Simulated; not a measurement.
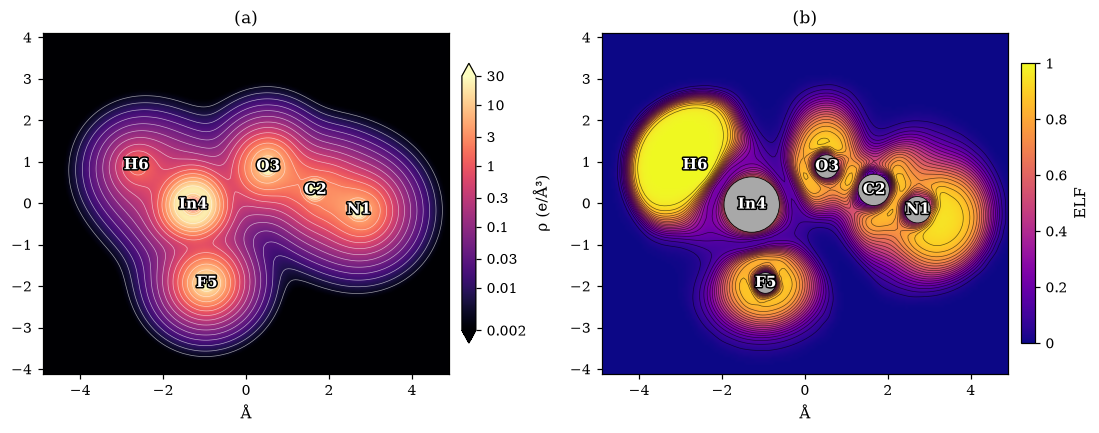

The picture shows: CHFInNO (SMILES N#C[O][InH][F]). (a) electron density; (b) electron localisation function on the molecular plane. Grey discs cover the atomic cores in the ELF map.

Geometry: PBE0-D4/def2-TZVP; core potentials replace the inner electrons of In.

Method: RKS PBE0-D4/def2-TZVPP.

```xyz
6

N     0.8628   -2.3466   -1.0703
C     0.4157   -1.6114   -0.2949
O    -0.0794   -0.8406    0.5837
In   -0.3785    1.1561    0.4111
F     0.2306    1.6656   -1.3357
H    -1.0512    1.9769    1.7061
```

Describe what can be read from this map.

- Atoms in the plane: N, C, O, In, F and H.
- C–N (1.16 Å): ρ is about 3.5 e/Å³ halfway; the ELF peaks at about 0.85 between the atoms: a short, multiple covalent bond.
- C–O (1.27 Å): the density is about 2.8 e/Å³ at the midpoint; the ELF peaks at about 0.85 between the atoms (a short, strongly polar bond).
- In–F (1.92 Å): the density is about 0.85 e/Å³ at the midpoint; the ELF peaks at about 0.80 in the valence shell of F, 0.5 Å from its nucleus, and drops to about 0.15 between the two atoms.
- In–O (2.03 Å): the density is about 0.69 e/Å³ at the midpoint; the ELF peaks at about 0.85 in the valence shell of O, 0.6 Å from its nucleus, and drops to about 0.15 between the two atoms.
- In–H (1.67 Å): ρ at the midpoint is about 1.4 e/Å³; the ELF climbs to about 1 towards the hydrogen.
- The ELF also peaks beside F5, N1 and O3, away from the bonds: lone-pair regions.

Run time: the PBE0-D4/def2-TZVPP single point behind this (6 atoms in its input) took 3.5 s on 2 threads of Arm Neoverse V1. Command: `dft run in.yaml --threads 2 --pin off --events-out ev --progress --plain --max-ram 4352MiB`. The host was shared, so the time is rough. The program was a development build.
